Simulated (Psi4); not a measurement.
**H3Sb (SbH3): B2PLYP/def2-TZVPD (Cholesky decomposition, core potential, density fitting for correlation, cholesky tolerance 0.001, sweep point 6)**

Aim: the vertical electron affinity of H3Sb (SbH3) at B2PLYP/def2-TZVPD (Cholesky decomposition, core potential, density fitting for correlation, cholesky tolerance 0.001, sweep point 6), from 2 runs. 

Program for the calculation: Psi4 1.11.

## 1. The molecule

The species is H3Sb (4 atoms), typed as a singlet with charge 0. SMILES: `[H][Sb]([H])[H]`. The shape comes from GFN2-xTB, which is rough for such elements, and wasn't checked as a minimum.

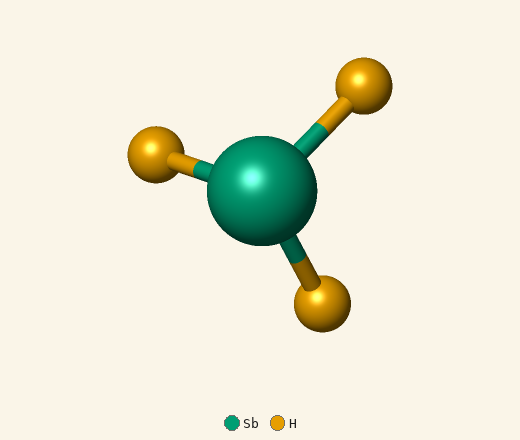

Viewed from a chosen angle; antimony teal, hydrogen amber.

## 2. A single-point energy at B2PLYP/def2-TZVPD (Cholesky decomposition, core potential, density fitting for correlation, cholesky tolerance 0.001, sweep point 6)

input.dat

```
memory 1.6 GB

molecule m {
  0 1
  Sb    -0.005390     0.006960     0.745310
  H      1.362810    -0.030960    -0.238400
  H     -0.656650     1.191140    -0.261420
  H     -0.700770    -1.167140    -0.245490
  symmetry c1
}

set basis def2-TZVPD
set reference rks
set puream true
set scf_type cd
set dft_radial_points 99
set dft_spherical_points 590
set num_frozen_docc 4
set cholesky_tolerance 0.001

e, wfn = energy('b2plyp', return_wfn=True)
```

Launch:

```
$ psi4 -n 1 input.dat output.dat
```

output.dat:

```text
Psi4 1.11 release

   => Loading Basis Set <=

    Name: DEF2-TZVPD
    Role: ORBITAL
    Keyword: BASIS

    !!!  WARNING: ECP capability is in beta. Please check occupations closely.  !!!

         ---------------------------------------------------------
                                   SCF
                              RKS Reference
                        1 Threads,   1525 MiB Core
         ---------------------------------------------------------

  ==> Geometry <==

    Molecular point group: c1
    Full point group: C1

    Geometry (in Angstrom), charge = 0, multiplicity = 1:

[... 138 lines left out ...]
   @RKS iter SAD:  -240.02992471726202   -2.40030e+02   0.00000e+00
[... 4 lines left out ...]
   @RKS iter   5:  -241.69315222460361   -1.66574e-05   2.27670e-05 DIIS
[... 35 lines left out ...]
  @RKS Final Energy:  -241.69315408288765
[... 7 lines left out ...]
    Empirical Dispersion Energy =           0.0000000000000000
[... 18 lines left out ...]
 Dipole Z            :          4.6138144           -4.4425198            0.1712946
[... 43 lines left out ...]
	 Correlation Energy        =      -0.4291866445032546 [Eh]
[... 9 lines left out ...]
	 SCS Total Energy          =    -242.0941864727809616 [Eh]
[... 2 lines left out ...]
    B2PLYP Energy Summary
    ---------------------
    DFT Reference Energy                  =  -241.6931540828876450
    Scaled MP2 Correlation                =    -0.1158803940158787
    @Final double-hybrid DFT total energy =  -241.8090344769035198

	total time  =          0 seconds =       0.00 minutes

    Psi4 run time: 0:00:05.81
```

Run time: 6.9 s. Hardware: 1 thread of Intel Xeon Platinum 8488C (Sapphire Rapids), shared host; peak memory 0.75 GiB.

## 3. The doublet anion

job.dat

```
memory 1600 mb

molecule {
  -1 2
  Sb    -0.005390     0.006960     0.745310
  H      1.362810    -0.030960    -0.238400
  H     -0.656650     1.191140    -0.261420
  H     -0.700770    -1.167140    -0.245490
  symmetry c1
}

set {
  basis                def2-TZVPD
  reference            uks
  puream               true
  scf_type             cd
  dft_radial_points    99
  dft_spherical_points 590
  num_frozen_docc      4
  cholesky_tolerance   0.001
  maxiter              150
}

energy('b2plyp')
```

Launch:

```
$ psi4 -n 1 job.dat job.out
```

job.out:

```text
Psi4 1.11 release

   => Loading Basis Set <=

    Name: DEF2-TZVPD
    Role: ORBITAL
    Keyword: BASIS

    !!!  WARNING: ECP capability is in beta. Please check occupations closely.  !!!

         ---------------------------------------------------------
                                   SCF
                              UKS Reference
                        1 Threads,   1525 MiB Core
         ---------------------------------------------------------

  ==> Geometry <==

    Molecular point group: c1
    Full point group: C1

    Geometry (in Angstrom), charge = -1, multiplicity = 2:

[... 142 lines left out ...]
   @UKS iter   4:  -241.63582131021215   -2.38532e-03   3.54255e-04 DIIS/ADIIS
[... 6 lines left out ...]
   @UKS iter  11:  -241.64062155669026   -3.03361e-04   1.99799e-05 DIIS
[... 6 lines left out ...]
   @UKS iter  18:  -241.64084624748202   -2.62336e-08   5.94642e-07 DIIS
[... 51 lines left out ...]
    Final Occupation by Irrep:
[... 15 lines left out ...]
    VV10 Nonlocal Energy =                  0.0000000000000000
[... 59 lines left out ...]
	 Same-Spin Energy          =      -0.1434895022826597 [Eh]
[... 11 lines left out ...]
	 SCS Total Energy          =    -242.0620849067603046 [Eh]
[... 2 lines left out ...]
    B2PLYP Energy Summary
    ---------------------
    DFT Reference Energy                  =  -241.6408462474820169
    Scaled MP2 Correlation                =    -0.1227591512827348
    @Final double-hybrid DFT total energy =  -241.7636053987647529

	total time  =          0 seconds =       0.00 minutes

    Psi4 run time: 0:00:15.63
```

It took 17 s on 1 thread of Intel Xeon Platinum 8488C (Sapphire Rapids), shared host; peak memory 0.75 GiB.

## 4. Summary of results

At B2PLYP/def2-TZVPD (Cholesky decomposition, core potential, density fitting for correlation, cholesky tolerance 0.001, sweep point 6), 4 core orbitals frozen:

| quantity | value |
| --- | --- |
| singlet H3Sb: total energy | -241.80903 Eh |
| singlet H3Sb: HOMO energy (SCF part's orbitals) | -8.50 eV |
| singlet H3Sb: LUMO energy (SCF part's orbitals) | 0.68 eV |
| singlet H3Sb: HOMO–LUMO gap (SCF part's orbitals) | 9.19 eV |
| doublet anion: total energy | -241.76361 Eh |
| doublet anion: HOMO energy (SCF part's orbitals) (highest over α and β) | 2.17 eV |
| doublet anion: LUMO energy (SCF part's orbitals) (lowest over α and β) | 4.39 eV |
| doublet anion: ⟨S²⟩ | 0.751 |
| vertical electron affinity (to the doublet anion) | -1.236 eV |

The anion lies 1.24 eV (119 kJ/mol) above the neutral: the electron isn't bound at this level, and such a value depends on the basis. The HOMO of this anion lies above zero, so its frontier levels hang on the basis. The HOMO (doublet anion) lies at positive energy, 2.17 eV: either the electron is unbound or self-interaction and a compact basis push the level up; values depend on the basis.
